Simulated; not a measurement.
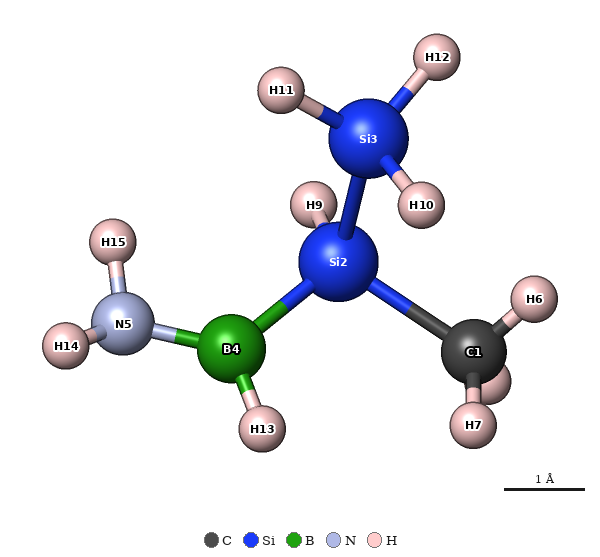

The input geometry (ball-and-stick view, seen at a tilt; atoms are numbered from 1 in the order of the input).

# Run report: CH10BNSi2, molecular dynamics

- system: CH10BNSi2
- method: UKS PBE-D4/STO-3G

One setting was made poor on purpose. It belongs to a series of runs on one base structure; here: dynamics from the last frame of an earlier run. Figures and captions count atoms from 1; the log counts them from 0 in places.

Log
```
Engine: dft, x86_64-unknown-linux-gnu
Functional definition: PBE
  parameter kappa = 0.804
  parameter beta = 0.06672455060314922
  exchange = pbe_x(kappa = kappa, mu = beta*pi^2/3)
  correlation = pbe_c(beta = beta)
596 factors; integrals over basis functions are off by at most 1.4e-5 eV
mean field evaluation 1: about -18883.1630 eV, gradient 1.6e1 eV
mean field evaluation 2: about -18881.7994 eV, gradient 2.2e1 eV
mean field evaluation 4: about -18884.9515 eV, gradient 1.2e0 eV
mean field evaluation 8: about -18884.8354 eV, gradient 2.2e-2 eV
mean field -18884.83539330 eV, -694.0049001027 hartree, gradient 5.2e-5 eV, S^2 0.000000; 0 other end points of the search recorded, 0 dependent functions left out
the calculation of the forces begins
reference -18884.83542202 eV, -694.0049011582 hartree; 28, 28 occupied and 15, 15 virtual orbitals, 596 factors
md step     0: t =     0.00 fs  T =   653.3 K  F+E_penalty+E_count = -18885.17724219 eV  E_kin = 1.266748 eV  (24 SCF iters)
these checks for a lower state are left out or cut short: starts, cluster_reference, orbital_swaps, neighbouring_geometries, increment
596 factors; integrals over basis functions are off by at most 1.3e-5 eV
mean field evaluation 16: about -18884.6887 eV, gradient 5.9e-2 eV
mean field -18884.56686557 eV, -693.9950318905 hartree, gradient 8.9e-6 eV, S^2 0.000000; 0 other end points of the search recorded, 0 dependent functions left out
[... from here on the field's lines of each further geometry are left out, up to the last ...]
md step     1: t =     2.00 fs  T =   593.1 K  F+E_penalty+E_count = -18884.90874609 eV  E_kin = 1.150017 eV  (26 SCF iters, 7 dispersion substeps)
md step     2: t =     4.00 fs  T =   494.1 K  F+E_penalty+E_count = -18884.74853946 eV  E_kin = 0.958089 eV  (27 SCF iters, 7 dispersion substeps)
md step     3: t =     6.00 fs  T =   576.8 K  F+E_penalty+E_count = -18884.94748418 eV  E_kin = 1.118396 eV  (27 SCF iters, 7 dispersion substeps)
md step     4: t =     8.00 fs  T =   641.6 K  F+E_penalty+E_count = -18885.44127191 eV  E_kin = 1.244062 eV  (27 SCF iters, 7 dispersion substeps)
md step     5: t =    10.00 fs  T =   491.6 K  F+E_penalty+E_count = -18885.05996048 eV  E_kin = 0.953139 eV  (25 SCF iters, 7 dispersion substeps)
md step     6: t =    12.00 fs  T =   524.0 K  F+E_penalty+E_count = -18885.26430223 eV  E_kin = 1.016035 eV  (25 SCF iters, 7 dispersion substeps)
md step     7: t =    14.00 fs  T =   594.6 K  F+E_penalty+E_count = -18885.38526447 eV  E_kin = 1.152801 eV  (25 SCF iters, 7 dispersion substeps)
md step     8: t =    16.00 fs  T =   496.2 K  F+E_penalty+E_count = -18885.04045467 eV  E_kin = 0.962030 eV  (27 SCF iters, 7 dispersion substeps)
md step     9: t =    18.00 fs  T =   578.6 K  F+E_penalty+E_count = -18885.16789354 eV  E_kin = 1.121833 eV  (25 SCF iters, 7 dispersion substeps)
md step    10: t =    20.00 fs  T =   737.6 K  F+E_penalty+E_count = -18885.24003189 eV  E_kin = 1.430187 eV  (26 SCF iters, 7 dispersion substeps)
md step    11: t =    22.00 fs  T =   692.4 K  F+E_penalty+E_count = -18885.24819873 eV  E_kin = 1.342436 eV  (26 SCF iters, 7 dispersion substeps)
md step    12: t =    24.00 fs  T =   642.3 K  F+E_penalty+E_count = -18885.00408910 eV  E_kin = 1.245259 eV  (27 SCF iters, 7 dispersion substeps)
md step    13: t =    26.00 fs  T =   643.8 K  F+E_penalty+E_count = -18885.24360806 eV  E_kin = 1.248349 eV  (26 SCF iters, 7 dispersion substeps)
md step    14: t =    28.00 fs  T =   696.0 K  F+E_penalty+E_count = -18885.02574926 eV  E_kin = 1.349491 eV  (25 SCF iters, 7 dispersion substeps)
md step    15: t =    30.00 fs  T =   692.5 K  F+E_penalty+E_count = -18884.87424777 eV  E_kin = 1.342662 eV  (25 SCF iters, 7 dispersion substeps)
md step    16: t =    32.00 fs  T =   448.9 K  F+E_penalty+E_count = -18884.61740998 eV  E_kin = 0.870348 eV  (28 SCF iters, 7 dispersion substeps)
md step    17: t =    34.00 fs  T =   665.6 K  F+E_penalty+E_count = -18884.92761723 eV  E_kin = 1.290473 eV  (26 SCF iters, 7 dispersion substeps)
md step    18: t =    36.00 fs  T =   638.8 K  F+E_penalty+E_count = -18884.78998709 eV  E_kin = 1.238508 eV  (25 SCF iters, 7 dispersion substeps)
md step    19: t =    38.00 fs  T =   727.1 K  F+E_penalty+E_count = -18885.22080093 eV  E_kin = 1.409770 eV  (25 SCF iters, 7 dispersion substeps)
md step    20: t =    40.00 fs  T =   793.1 K  F+E_penalty+E_count = -18885.15840988 eV  E_kin = 1.537655 eV  (26 SCF iters, 7 dispersion substeps)
md step    21: t =    42.00 fs  T =   578.8 K  F+E_penalty+E_count = -18884.91728647 eV  E_kin = 1.122146 eV  (26 SCF iters, 7 dispersion substeps)
md step    22: t =    44.00 fs  T =   511.1 K  F+E_penalty+E_count = -18885.13269917 eV  E_kin = 0.991054 eV  (26 SCF iters, 7 dispersion substeps)
md step    23: t =    46.00 fs  T =   494.7 K  F+E_penalty+E_count = -18885.25976369 eV  E_kin = 0.959176 eV  (26 SCF iters, 7 dispersion substeps)
md step    24: t =    48.00 fs  T =   608.7 K  F+E_penalty+E_count = -18885.46590160 eV  E_kin = 1.180148 eV  (26 SCF iters, 7 dispersion substeps)
md step    25: t =    50.00 fs  T =   630.8 K  F+E_penalty+E_count = -18885.39273043 eV  E_kin = 1.223100 eV  (25 SCF iters, 7 dispersion substeps)
md step    26: t =    52.00 fs  T =   633.0 K  F+E_penalty+E_count = -18885.38262295 eV  E_kin = 1.227294 eV  (27 SCF iters, 7 dispersion substeps)
md step    27: t =    54.00 fs  T =   810.8 K  F+E_penalty+E_count = -18885.29257774 eV  E_kin = 1.571988 eV  (25 SCF iters, 7 dispersion substeps)
md step    28: t =    56.00 fs  T =   842.6 K  F+E_penalty+E_count = -18885.27940881 eV  E_kin = 1.633789 eV  (26 SCF iters, 7 dispersion substeps)
md step    29: t =    58.00 fs  T =   655.4 K  F+E_penalty+E_count = -18884.77673027 eV  E_kin = 1.270812 eV  (26 SCF iters, 7 dispersion substeps)
md step    30: t =    60.00 fs  T =   689.9 K  F+E_penalty+E_count = -18884.97878144 eV  E_kin = 1.337680 eV  (26 SCF iters, 7 dispersion substeps)
md step    31: t =    62.00 fs  T =   702.4 K  F+E_penalty+E_count = -18884.71735931 eV  E_kin = 1.361944 eV  (27 SCF iters, 7 dispersion substeps)
md step    32: t =    64.00 fs  T =   722.1 K  F+E_penalty+E_count = -18885.02933861 eV  E_kin = 1.400111 eV  (26 SCF iters, 7 dispersion substeps)
md step    33: t =    66.00 fs  T =   708.8 K  F+E_penalty+E_count = -18884.79519419 eV  E_kin = 1.374379 eV  (26 SCF iters, 7 dispersion substeps)
md step    34: t =    68.00 fs  T =   609.7 K  F+E_penalty+E_count = -18884.71709728 eV  E_kin = 1.182060 eV  (26 SCF iters, 7 dispersion substeps)
md step    35: t =    70.00 fs  T =   423.7 K  F+E_penalty+E_count = -18884.53137948 eV  E_kin = 0.821463 eV  (27 SCF iters, 7 dispersion substeps)
md step    36: t =    72.00 fs  T =   504.3 K  F+E_penalty+E_count = -18884.90022411 eV  E_kin = 0.977803 eV  (27 SCF iters, 7 dispersion substeps)
md step    37: t =    74.00 fs  T =   726.4 K  F+E_penalty+E_count = -18885.15649399 eV  E_kin = 1.408482 eV  (26 SCF iters, 7 dispersion substeps)
md step    38: t =    76.00 fs  T =   821.3 K  F+E_penalty+E_count = -18885.38498490 eV  E_kin = 1.592470 eV  (26 SCF iters, 7 dispersion substeps)
md step    39: t =    78.00 fs  T =   779.1 K  F+E_penalty+E_count = -18885.13450743 eV  E_kin = 1.510550 eV  (26 SCF iters, 7 dispersion substeps)
the calculation of the forces begins
reference -18884.42717891 eV, -693.9898985003 hartree; 28, 28 occupied and 15, 15 virtual orbitals, 597 factors
597 factors; integrals over basis functions are off by at most 2.7e-5 eV
mean field -18884.42714891 eV, -693.9898973979 hartree, gradient 1.5e-5 eV, S^2 0.000000; 1 other end points of the search recorded, 0 dependent functions left out
the calculation of the forces begins
reference -18884.42717891 eV, -693.9898985003 hartree; 28, 28 occupied and 15, 15 virtual orbitals, 597 factors
md step    40: t =    80.00 fs  T =   686.2 K  F+E_penalty+E_count = -18884.74748433 eV  E_kin = 1.330551 eV  (26 SCF iters, 7 dispersion substeps)
```

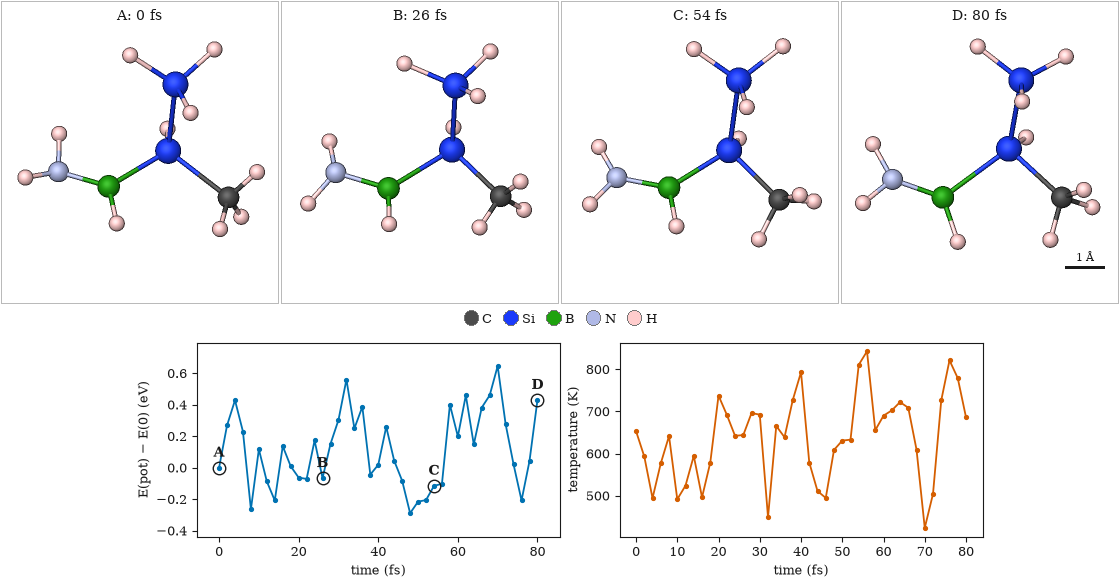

Frames of the molecular dynamics (ball-and-stick, seen at a tilt) above the curves, on which the letters mark them. The trajectory kept here has 41 frames over 80 fs. The temperature starts at 653 K, ranges from 424 to 843 K and averages 663 K over the second half. The potential energy ends 0.430 eV above its first value. After an unweighted best fit of the last frame on the first, the root-mean-square displacement is 0.52 Å.

```
Total energy: -18884.74751433 eV, -694.0016706100 hartree
Atom 0 at    -1.915982    -0.007508    -0.958103 Å, force    -2.066030     1.876649    -1.686253 eV/Å
Atom 1 at    -0.015538    -0.096887    -0.652907 Å, force    -0.369885     2.556307    -1.281454 eV/Å
Atom 2 at     0.383980    -2.214263     0.083980 Å, force    -0.857884     1.777937     2.100369 eV/Å
Atom 3 at     0.257109     1.648989     0.545705 Å, force    -1.136276    -2.442222    -1.329946 eV/Å
Atom 4 at     1.391311     1.895898     1.316425 Å, force     1.874527     0.322719     0.257736 eV/Å
Atom 5 at    -2.528610    -0.847327    -0.572248 Å, force     0.172012     0.222166     0.190671 eV/Å
Atom 6 at    -2.429495     0.973259    -0.677695 Å, force     1.002029    -1.069365     1.433375 eV/Å
Atom 7 at    -2.287909     0.157114    -2.027504 Å, force     1.409380    -1.438725     0.367271 eV/Å
Atom 8 at     0.460262     0.119348    -2.119842 Å, force    -0.042326    -0.430264     1.827991 eV/Å
Atom 9 at    -0.544488    -2.443608     1.262029 Å, force     0.391594    -0.196285    -1.429215 eV/Å
Atom 10 at     1.643657    -2.387761     0.754836 Å, force     0.676572    -0.150231    -0.286575 eV/Å
Atom 11 at     0.232347    -3.004677    -1.077843 Å, force    -0.174502    -1.182109    -0.526459 eV/Å
Atom 12 at    -0.842375     2.222120     0.641520 Å, force     1.795765    -0.280527     0.502481 eV/Å
Atom 13 at     1.354032     2.569912     2.116788 Å, force    -0.051596     0.575863     0.041492 eV/Å
Atom 14 at     2.463165     1.614959     1.222022 Å, force    -2.623381    -0.141912    -0.181484 eV/Å
Dipole moment:     0.532982     0.180922     0.344509 e Å
```

Trajectory as extended XYZ (Å, eV, eV/Å), 7 of the 41 frames kept, from step=0 to step=40
```
15
Properties=species:S:1:pos:R:3:forces:R:3 step=0 time_fs=0.0 energy=-18885.17724 temperature=653.3
C    -1.8522   -0.0943   -1.1764    1.7776   1.9029   3.0120
Si    0.1336    0.0048   -0.6490   -2.6018  -1.0729  -0.2379
Si    0.4614   -1.9674    0.3913   -0.8702   0.7978   1.0916
B     0.2163    1.2982    0.7168   -0.2288   1.7899   0.8232
N     1.4238    1.8257    1.2184    0.5807  -2.4709  -1.5567
H    -2.0456   -1.1203   -1.3333   -0.7799  -1.9229  -0.4921
H    -2.6326    0.3356   -0.4029    2.1056  -0.9030  -1.3011
H    -1.9661    0.4572   -2.0781   -0.4120   0.7241  -1.5940
H     1.1346    0.0816   -1.6775    0.0308   0.2581  -0.7964
H    -0.8194   -2.0704    1.1026    0.2796  -0.5357  -0.1342
H     1.4634   -2.1014    1.4480    0.1248   0.2058  -0.3063
H     0.6224   -3.0356   -0.5295    0.0432  -0.8364  -0.5058
H    -0.8388    1.6747    1.0979    0.3522   0.1072   0.5130
H     1.5855    2.1713    2.1813    0.0754   0.6267   0.5719
H     2.2623    1.2396    0.8552   -0.4772   1.3292   0.9128
15
Properties=species:S:1:pos:R:3:forces:R:3 step=7 time_fs=14.0 energy=-18885.38526 temperature=594.6
C    -1.8133   -0.0848   -1.1278    0.1712  -1.9948  -1.5918
Si    0.1077   -0.0281   -0.6826   -1.8920   1.6358  -1.5412
Si    0.3746   -1.9238    0.4073    0.2133   0.8416  -0.8750
B     0.2579    1.3956    0.6904   -1.2669  -1.8540  -1.5537
N     1.4319    1.7917    1.2020    3.2872   3.7423   3.6751
H    -2.2503   -1.1404   -1.1637    0.8681   0.9008   0.5529
H    -2.3843    0.4402   -0.3805   -0.5389   0.6265   0.7476
H    -2.1668    0.2669   -2.1352    0.8548   0.5159   0.6019
H     0.8245    0.1388   -2.0097   -0.2464  -0.2428   1.2420
H    -0.8606   -2.1580    1.0374   -0.9717  -0.5012   0.7373
H     1.4180   -1.7915    1.3507    0.8671  -0.3592   0.7375
H     0.5999   -2.8574   -0.6277    0.3762  -1.2887  -0.3491
H    -0.6978    1.6713    1.2861   -0.4977   0.4480   0.1812
H     1.5328    2.5353    2.0447   -0.8175  -1.8063  -1.7710
H     2.4436    1.6847    0.9208   -0.4068  -0.6639  -0.7939
15
Properties=species:S:1:pos:R:3:forces:R:3 step=13 time_fs=26.0 energy=-18885.24361 temperature=643.8
C    -1.7710    0.0670   -1.0484    0.2780   0.5424  -0.6140
Si    0.0473   -0.0358   -0.7479    0.4777   1.0705   2.5048
Si    0.3312   -1.9312    0.3785   -0.0696   0.6047   0.6489
B     0.1933    1.3748    0.6812    3.6094  -0.3188  -0.1167
N     1.4301    1.8357    1.2937   -1.9235  -0.1339  -1.5362
H    -2.2616   -0.8057   -0.6725   -0.7332  -1.5098  -0.6363
H    -2.1458    0.8062   -0.3618   -0.3401   1.2445   0.1198
H    -1.9759    0.3518   -2.0800   -0.8394  -0.2424  -0.2837
H     1.0174   -0.0108   -1.8353   -0.2707   0.1655  -0.2286
H    -0.8151   -2.4926    1.0756   -0.0186   0.3519   0.2371
H     1.4715   -1.7530    1.2580    0.0664  -0.4166   0.1708
H     0.5846   -2.8699   -0.6163    0.7342  -1.5243  -1.0191
H    -0.7020    1.8510    1.1907   -1.4925   0.5567   0.2901
H     1.3706    2.8187    1.7341    0.8908  -1.2873  -0.1558
H     2.3583    1.5334    0.8582   -0.3688   0.8968   0.6189
15
Properties=species:S:1:pos:R:3:forces:R:3 step=20 time_fs=40.0 energy=-18885.15841 temperature=793.1
C    -1.7797    0.2068   -1.0428    0.1309  -0.9692  -1.2176
Si    0.0497   -0.0055   -0.6830    0.3401   0.8323  -0.5716
Si    0.3169   -1.9550    0.2904   -0.9404  -1.3967   0.2551
B     0.2539    1.3412    0.6999   -2.9548   2.4619  -0.0588
N     1.3683    1.8869    1.2804    2.7528  -1.2687  -0.7232
H    -2.4270   -0.5216   -0.5116    0.1519   0.2067  -0.5370
H    -2.0926    1.1805   -0.8091   -0.5059   2.1652   1.8480
H    -2.0053    0.3129   -2.1010   -0.1624  -1.4845  -0.9999
H     0.9713    0.3333   -1.8574   -0.9616  -0.5619   1.0031
H    -0.7752   -2.3550    1.1886    0.1562   0.6515  -0.0216
H     1.4919   -1.8810    1.0550    1.1583  -0.0013   0.9058
H     0.4302   -3.1800   -0.4409    0.2637  -0.3094  -0.8334
H    -0.7821    2.0572    0.8845    1.6474  -1.3076  -0.1081
H     1.4413    2.8796    1.6492    0.2413  -0.7581   0.1616
H     2.3195    1.3734    1.0476   -1.3175   1.7398   0.8976
15
Properties=species:S:1:pos:R:3:forces:R:3 step=27 time_fs=54.0 energy=-18885.29258 temperature=810.8
C    -1.7879    0.2576   -1.0530   -3.0307  -0.0644   1.4358
Si    0.0120    0.0141   -0.6254    0.7536  -1.3216  -2.7464
Si    0.3733   -2.0752    0.2182   -0.7790   0.3882  -0.3204
B     0.2896    1.3978    0.5939   -0.9090   1.4865   2.7950
N     1.4097    1.9155    1.2414   -5.4512   2.3794   1.1426
H    -2.5003   -0.4931   -0.5864    1.0025   0.4455   0.2575
H    -2.1465    1.2583   -0.5788    0.5392  -1.5156  -1.4942
H    -2.1123    0.1198   -2.1008    0.6098   0.8853  -0.2761
H     0.6823    0.2470   -1.9447    0.0106  -0.2705   0.7993
H    -0.7492   -2.1360    1.1236   -0.1795  -0.3895   0.3418
H     1.5469   -2.2364    1.0264    0.5520   0.0486   0.1890
H     0.2661   -3.2416   -0.6610    0.0701   0.3251  -0.0614
H    -0.7752    1.8074    1.0924    1.4259  -0.1000  -0.8066
H     1.2381    2.6146    2.0360    0.3551  -0.6225  -0.7995
H     2.3260    1.6217    1.2614    5.0308  -1.6745  -0.4563
15
Properties=species:S:1:pos:R:3:forces:R:3 step=33 time_fs=66.0 energy=-18884.79519 temperature=708.8
C    -1.8586    0.1326   -1.0043    0.5150   0.7203   1.5405
Si   -0.0336    0.0020   -0.6519    1.8070  -1.5037  -0.5186
Si    0.3916   -2.1694    0.1383   -2.6588   0.5942   0.6119
B     0.2844    1.5502    0.5471   -1.8251  -0.5663   0.6757
N     1.3659    1.9631    1.2645    5.4306  -1.5676  -1.4038
H    -2.4436   -0.6110   -0.4536   -0.2391  -0.3849  -0.4172
H    -2.1165    1.1072   -0.5528   -0.4589  -0.0568  -0.5219
H    -2.0019    0.1431   -2.0614   -0.9112  -0.1426  -1.2818
H     0.7929   -0.2247   -1.8890   -0.6613   0.9330   0.4381
H    -0.6658   -2.6244    1.0570    0.1960   0.6400   0.1629
H     1.5547   -2.4291    0.8325    2.0223   0.1688   1.2093
H     0.3340   -3.3641   -0.6381    0.0696  -0.0788  -1.5234
H    -0.6648    2.0489    1.0916   -0.1362  -0.5768  -0.6802
H     1.3131    2.2252    2.2571   -0.1100   1.0921   0.8473
H     2.4420    1.6472    1.0226   -3.0397   0.7290   0.8611
15
Properties=species:S:1:pos:R:3:forces:R:3 step=40 time_fs=80.0 energy=-18884.74748 temperature=686.2
C    -1.9160   -0.0075   -0.9581   -2.0660   1.8766  -1.6863
Si   -0.0155   -0.0969   -0.6529   -0.3699   2.5563  -1.2815
Si    0.3840   -2.2143    0.0840   -0.8579   1.7779   2.1004
B     0.2571    1.6490    0.5457   -1.1363  -2.4422  -1.3299
N     1.3913    1.8959    1.3164    1.8745   0.3227   0.2577
H    -2.5286   -0.8473   -0.5722    0.1720   0.2222   0.1907
H    -2.4295    0.9733   -0.6777    1.0020  -1.0694   1.4334
H    -2.2879    0.1571   -2.0275    1.4094  -1.4387   0.3673
H     0.4603    0.1193   -2.1198   -0.0423  -0.4303   1.8280
H    -0.5445   -2.4436    1.2620    0.3916  -0.1963  -1.4292
H     1.6437   -2.3878    0.7548    0.6766  -0.1502  -0.2866
H     0.2323   -3.0047   -1.0778   -0.1745  -1.1821  -0.5265
H    -0.8424    2.2221    0.6415    1.7958  -0.2805   0.5025
H     1.3540    2.5699    2.1168   -0.0516   0.5759   0.0415
H     2.4632    1.6150    1.2220   -2.6234  -0.1419  -0.1815
```

The run was set up as follows.

The input
```yaml
crystal:
  periodic: [false, false, false]
  atoms:
    - { symbol: C, position_ang: [-1.852208, -0.094285, -1.176367] }
    - { symbol: Si, position_ang: [0.133648, 0.004816, -0.649032] }
    - { symbol: Si, position_ang: [0.461406, -1.967445, 0.391298] }
    - { symbol: B, position_ang: [0.216271, 1.298217, 0.716762] }
    - { symbol: "N", position_ang: [1.423835, 1.825703, 1.218368] }
    - { symbol: H, position_ang: [-2.045625, -1.120294, -1.333308] }
    - { symbol: H, position_ang: [-2.632619, 0.335637, -0.402941] }
    - { symbol: H, position_ang: [-1.966119, 0.457159, -2.078108] }
    - { symbol: H, position_ang: [1.134579, 0.081618, -1.677502] }
    - { symbol: H, position_ang: [-0.819435, -2.070413, 1.102572] }
    - { symbol: H, position_ang: [1.463363, -2.101407, 1.448018] }
    - { symbol: H, position_ang: [0.622378, -3.035596, -0.529536] }
    - { symbol: H, position_ang: [-0.838761, 1.674688, 1.097908] }
    - { symbol: H, position_ang: [1.585505, 2.17133, 2.181304] }
    - { symbol: H, position_ang: [2.262279, 1.239645, 0.855201] }
magnetization:
  spin_polarized: true
basis:
  gaussian: { orbitals: STO-3G }
hamiltonian:
  xc: pbe
  dispersion: d4
md:
  timestep: 2.0
  n_steps: 40
  ensemble: nvt_langevin
  temperature: 700.0
  initial_velocities: maxwell_boltzmann
  seed: 424274
  friction: 0.05
```

Launched with:
```bash
dft run input.yaml --threads 1 --pin off --max-ram 2048MiB --backend cpu --events-out ev --progress --plain --runs-dir out
```

Results in brief

```json
{"quantity": "outcome", "value": "finished"}
{"quantity": "mean temperature over the second half", "value": "663 K"}
{"quantity": "trajectory", "value": "40 steps, 80 fs"}
{"quantity": "ensemble", "value": "nvt_langevin"}
{"quantity": "temperature in the input", "value": "700.0 K"}
{"quantity": "time step", "value": "2.0 fs"}
{"quantity": "potential energy (last step)", "value": "−18884.7475 eV"}
{"quantity": "mean-field energy (last step)", "value": "−18884.4272 eV"}
{"quantity": "largest force (length of the vector) (last step)", "value": "3.261 eV/Å"}
{"quantity": "hardware", "value": "1 thread of Intel Xeon (Granite Rapids), 10 GiB of memory available, shared host"}
{"quantity": "wall time", "value": "1.7 min"}
{"quantity": "peak memory", "value": "0.14 GiB"}
```

Notes

A deliberately poor setting: time step. So short a trajectory is not equilibrated. The logged temperature at the start can lie below the typed one, since it is counted over all degrees of freedom.
